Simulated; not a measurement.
# Calculations on CH5ClSi and related structures

**1. Relaxation**

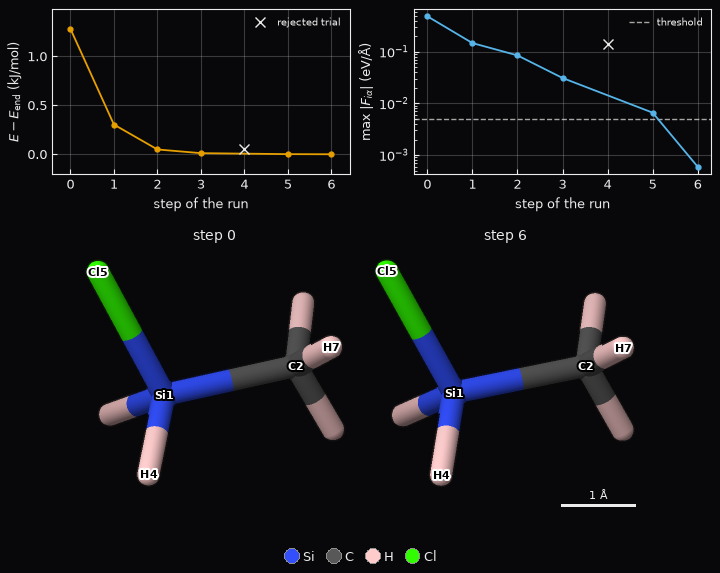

First and last geometry of a relaxation of CH$_{5}$ClSi, with the history of the run. The picture is a stick view, seen at a tilt.



Level of theory: RKS PBE0-D4/def2-TZVP. Set-up: force threshold 0.005 eV/Å; at most 200 steps.

> Did the run converge, and what did it change?

It converged. After 5 accepted moves (6 points after the start) the energy has fallen by 1.28 kJ/mol. Largest force component: 0.49 eV/Å at the start, 0.00059 eV/Å at the end. The line search rejected the trial step at point 4 of the run, counted from 0. The Si atom moves most after the best rigid fit: 0.039 Å. By element the largest moves are Si 0.039 Å, Cl 0.031 Å, H 0.030 Å, C 0.009 Å. Among the contacts that change: Cl–Si 2.078 → 2.062 Å. Among the angles between lasting bonds that change: H–Si–Cl 105.2° → 107.2°.

**2. Relaxation**

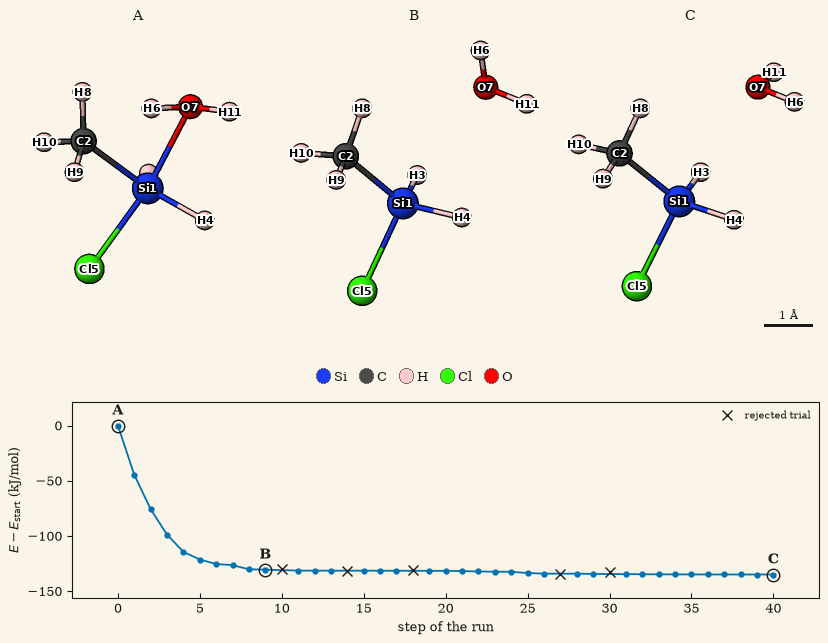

Frames of a relaxation of CH7ClOSi (started from a transition state, displaced along its imaginary mode), marked on the history of the run. A ball-and-stick model, seen at a tilt.

Level of theory: RKS PBE0-D4/def2-TZVP.

The input:
```yaml
crystal:
  periodic: [false, false, false]
  atoms:
    - {symbol: Si, position_ang: [-0.444612, 0.294706, -0.764626]}
    - {symbol: C, position_ang: [0.292016, -1.002961, 0.580677]}
    - {symbol: H, position_ang: [-1.859727, 0.689897, -0.574993]}
    - {symbol: H, position_ang: [0.425245, 1.160421, -1.633525]}
    - {symbol: Cl, position_ang: [-0.700223, -1.254128, -2.161459]}
    - {symbol: H, position_ang: [0.338789, 0.568657, 0.929780]}
    - {symbol: O, position_ang: [0.037799, 1.469036, 0.750415]}
    - {symbol: H, position_ang: [0.662677, -0.881269, 1.631643]}
    - {symbol: H, position_ang: [1.091996, -1.513147, 0.047425]}
    - {symbol: H, position_ang: [-0.571228, -1.652842, 0.682815]}
    - {symbol: H, position_ang: [0.727269, 2.121830, 0.511847]}
basis:
  gaussian: {orbitals: def2-TZVP}
hamiltonian: {xc: pbe0, dispersion: d4}
relax: {f_tol: 0.005, max_steps: 200}
```

Run as
```bash
dft run in.yaml --threads 4 --pin off --events-out ev --progress --plain --max-ram 9574MiB
```

What happens along the run?

Answer. After 35 accepted moves (40 points after the start) the energy has fallen by 134.9 kJ/mol. The largest force component goes from 3.4 to 0.0021 eV/Å. The line search rejected the trial steps at points 10, 14, 18, 27, 30 of the run, counted from 0. The forces were under the threshold at step 16 (counted from 0), but the run went on from there. The atom that moves furthest after the best rigid fit is H6 (1.97 Å). By element the largest moves are H 1.97 Å, O 0.66 Å, Cl 0.54 Å, Si 0.53 Å, C 0.43 Å. Among the contacts that change: C2–H6 1.611 → 3.859 Å, Si1–H6 1.887 → 3.392 Å, Si1–O7 1.977 → 2.991 Å, Si1–C2 2.009 → 1.855 Å. Bonds break, among them: Si1–O7 (1.98 → 2.99 Å). Among the angles between lasting bonds that change: Si1–C2–H8 132.8° → 109.7°, C2–Si1–Cl5 90.8° → 107.9°, H6–O7–H11 116.6° → 105.4°. Cost: 3.2 min on 4 threads of Intel Xeon @ 2.50GHz, on a shared host. From step 0 to 9: H6 moves most (1.67 Å), energy −130.5 kJ/mol. From step 9 to 40: H11 moves most (1.29 Å), energy −4.37 kJ/mol.

```
step  E − E(0), kJ/mol  largest force component, eV/Å      note
   0              0.00                         3.3710          
   1            -44.59                         1.2681          
   2            -75.81                         1.8736          
   3            -98.78                         1.3076          
   4           -114.43                         0.4650          
   5           -121.33                         0.5444          
   6           -125.38                         0.6108          
   7           -126.42                         1.0096          
   8           -130.17                         0.1930          
   9           -130.51                         0.2168          
  10           -130.01                         0.3876  rejected
  12           -131.38                         0.0240          
  13           -131.40                         0.0614          
  15           -131.42                         0.0179          
  16           -131.45                         0.0045          
  18           -131.07                         0.4658  rejected
  19           -131.55                         0.0673          
  21           -131.80                         0.3250          
  23           -132.36                         0.5017          
  24           -132.40                         0.4835          
  26           -134.09                         0.0794          
  27           -134.03                         0.1464  rejected
  29           -134.35                         0.0384          
  31           -134.56                         0.0290          
  32           -134.61                         0.2284          
  34           -134.77                         0.0921          
  35           -134.82                         0.0871          
  37           -134.86                         0.0443          
  38           -134.87                         0.0320          
  40           -134.88                         0.0021
```

**3. Reaction**

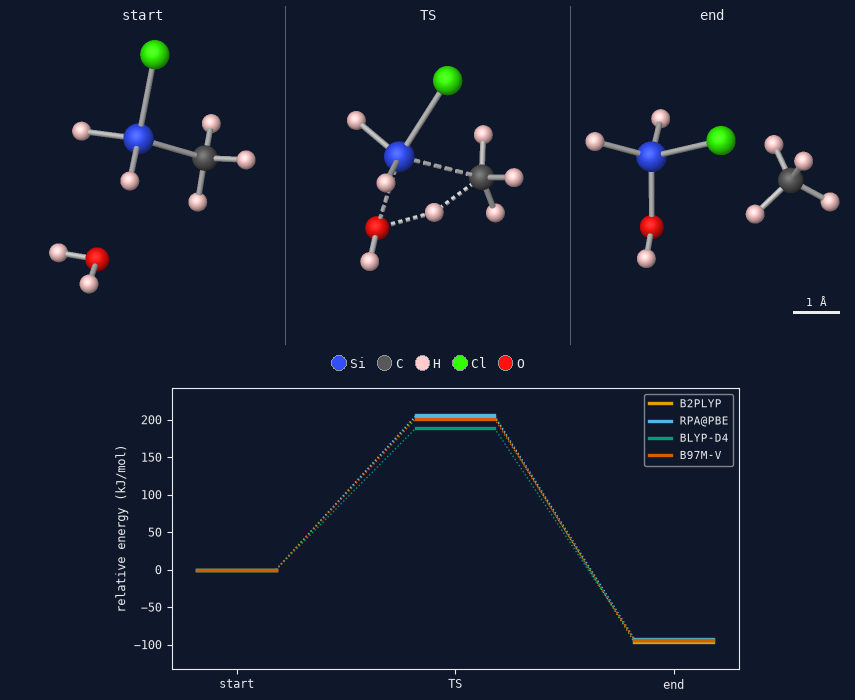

A reaction step of CH₇ClOSi, with its energy diagram. The picture is a ball-and-stick view, seen at a tilt. Dashed sticks mark bonds that form or break.

Stationary points at PBE0-D4/def2-TZVP, single-point energies with B2PLYP, RPA@PBE, BLYP-D4, B97M-V (def2-TZVPP where no basis is named). The energies are electronic, without zero-point or thermal terms, and both ends are the minima reached downhill from the saddle, with any fragments still in contact.

Question: What happens, and what does it cost?

Answer: Counted by bonded pieces, the start holds CH₅ClSi + H₂O and the end holds CH₄ + SiH₃ClO. From the start over the saddle to the end, bonds form: O–Si (2.99 → 1.86 → 1.63 Å), C–H (3.86 → 1.30 → 1.09 Å). Bonds break: C–Si (1.86 → 2.15 → 3.89 Å), H–O (0.96 → 1.32 → 2.84 Å). The saddle has one imaginary mode, 1115i cm⁻¹. With B2PLYP the barrier is 204.1 kJ/mol from the start and 300.6 kJ/mol from the end, and the end lies 96.5 kJ/mol below the start.

```tsv
level	barrier from the start (kJ/mol)	barrier from the end (kJ/mol)	the end less the start (kJ/mol)
B2PLYP	204.1	300.6	−96.5
RPA@PBE	205.7	297.8	−92.1
BLYP-D4	188.7	282.1	−93.4
B97M-V	201.2	294.7	−93.5
```

Limits of the set-up: the start holds two separate molecules, 2.6 Å apart at their closest, whose relative position is a soft coordinate.

**4. Reaction**

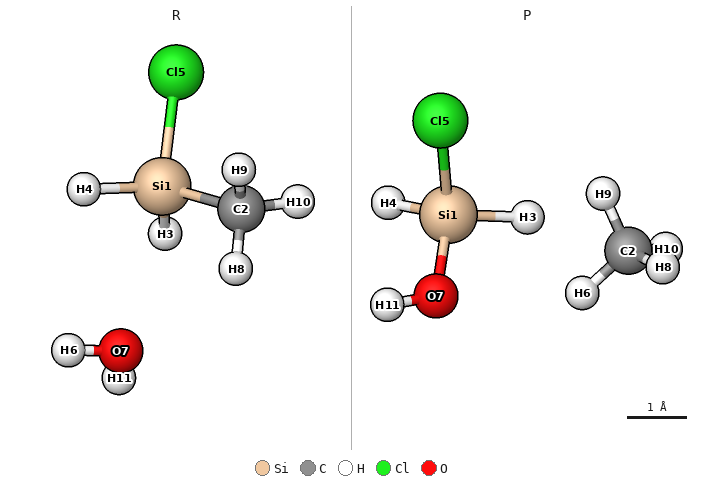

Reactant (R) and product (P) of one elementary step of CH₇ClOSi. Style: ball-and-stick. Shown at a tilt.

Stationary points at PBE0-D4/def2-TZVP, single-point energies with CCSD(T)/CBS, CCSD(T), RPA@PBE, r2SCAN-D4 (def2-TZVPP where no basis is named). The energies are electronic, without zero-point or thermal terms, and both ends are the minima reached downhill from the saddle, with any fragments still in contact. CCSD(T)/CBS stands for a frozen-core estimate: MP2 correlation extrapolated from def2-TZVPP and def2-QZVPP, CCSD(T) minus MP2 from the smaller set.

Q: What is the transition state like, and how high is the barrier?

A: Counted by bonded pieces, R holds CH₅ClSi + H₂O and P holds CH₄ + SiH₃ClO. From R over the saddle to P, bonds form: Si1–O7 (2.99 → 1.86 → 1.63 Å), C2–H6 (3.86 → 1.30 → 1.09 Å). Bonds break: Si1–C2 (1.86 → 2.15 → 3.89 Å), H6–O7 (0.96 → 1.32 → 2.84 Å). The saddle has one imaginary mode, 1115i cm⁻¹. With CCSD(T)/CBS the barrier is 48.6 kcal/mol from R and 70.2 kcal/mol from P, and P lies 21.5 kcal/mol below R.

```
      level  barrier from R (kcal/mol)  barrier from P (kcal/mol)  P less R (kcal/mol)
CCSD(T)/CBS                       48.6                       70.2                −21.5
    CCSD(T)                       49.3                       71.1                −21.8
    RPA@PBE                       49.2                       71.2                −22.0
  r2SCAN-D4                       43.0                       64.9                −22.0
```

Against CCSD(T)/CBS, RPA@PBE comes closest on the barrier from R (+0.5 kcal/mol) and r2SCAN-D4 misses most (−5.7 kcal/mol).

The saddle point in the same view, with dashed sticks for the bonds that form or break:

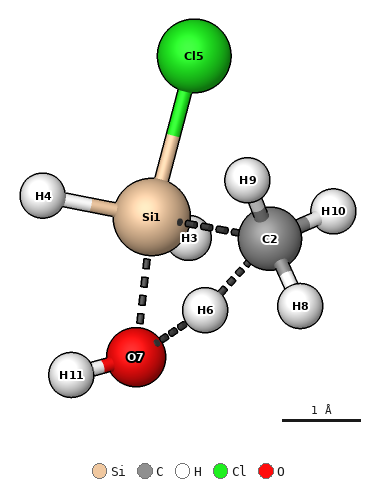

Limits of the set-up: the start holds two separate molecules, 2.6 Å apart at their closest, whose relative position is a soft coordinate.
